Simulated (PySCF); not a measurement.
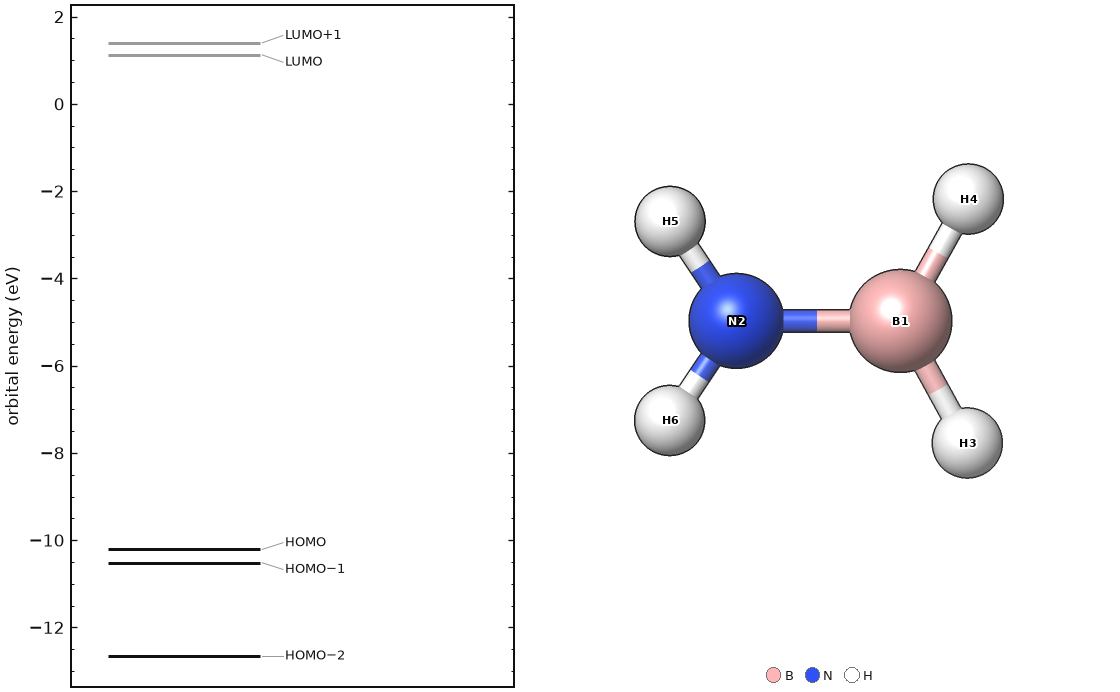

BNH₄ (aminoborane), SMILES BN. Kohn-Sham orbital energies near the frontier, CAM-B3LYP/def2-SVPD in PySCF, at a GFN2-xTB geometry (no frequency check), isolated molecule; empty levels in grey, levels within 0.03 eV side by side.

Where do the frontier orbitals lie?

HOMO at −10.21 eV, LUMO at 1.12 eV, 11.33 eV apart.

How far below the HOMO does the next level lie?

0.31 eV.

List the levels with the atoms that carry most of them (a dash for levels above zero or within 0.03 eV of another, where shares mean little).

```
orbital  energy (eV)                      Löwdin shares
 LUMO+1         1.40                                  –
   LUMO         1.12                                  –
   HOMO       −10.21   N2 67 %, B1 18 %, H5/H6 6 % each
 HOMO−1       −10.52           B1 42 %, H3/H4 22 % each
 HOMO−2       −12.66  B1 42 %, N2 19 %, H4/H3 18 % each
```

Known limits of this run: the tight-binding geometry is rougher than a DFT one and adds to the error; empty levels above zero depend strongly on the basis.

Timing: the TDDFT CAM-B3LYP/def2-SVPD run behind this (6 atoms in its input) took 2.2 s of wall time on one thread (processor not recorded).
